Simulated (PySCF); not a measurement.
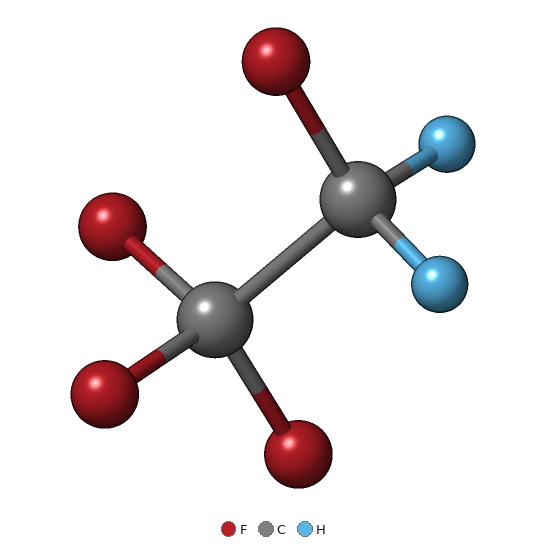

(Drawn from a calculation with PySCF.)

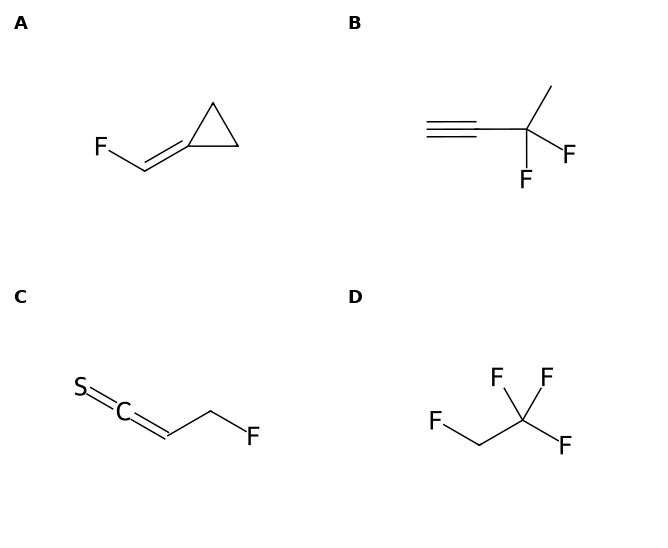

Question: Which structural formula matches the 3D model?

Answer: D, `FCC(F)(F)F`.

Time and hardware: 4 timed runs behind this (inputs of 8 to 10 atoms) needed 11 to 39 s of wall time each, on one thread (processor not recorded).
